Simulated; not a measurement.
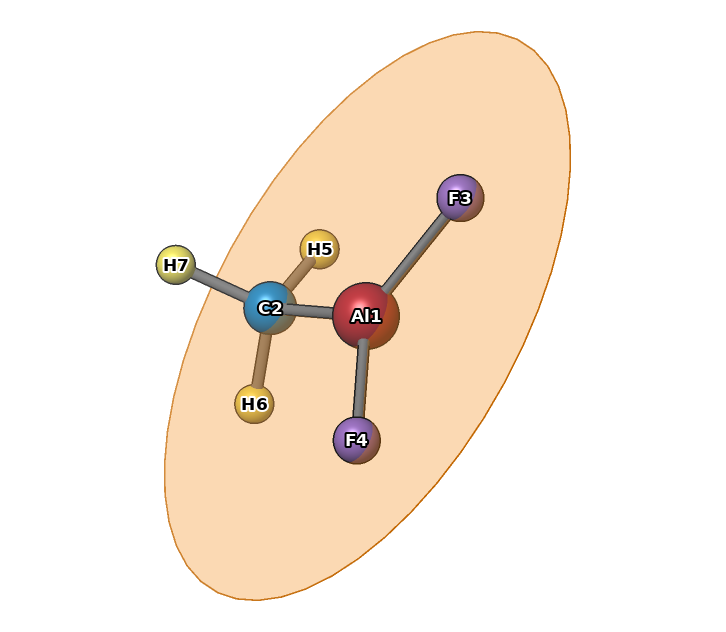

A disc through the centre of mass is drawn in. Distant atoms are faded towards the background colour. Computed geometry: PBE0-D4/def2-TZVP optimisation.

Is the plane of the disc a mirror plane of the structure?

No. The point group is Cs, with 1 mirror plane, and this plane isn't one of its mirror planes.

The PBE0-D4/def2-TZVP relaxation behind this (7 atoms in its input) took 6 s of wall time on 8 threads of Arm Neoverse V1. The host was shared, so the time is rough. The program was a development build.
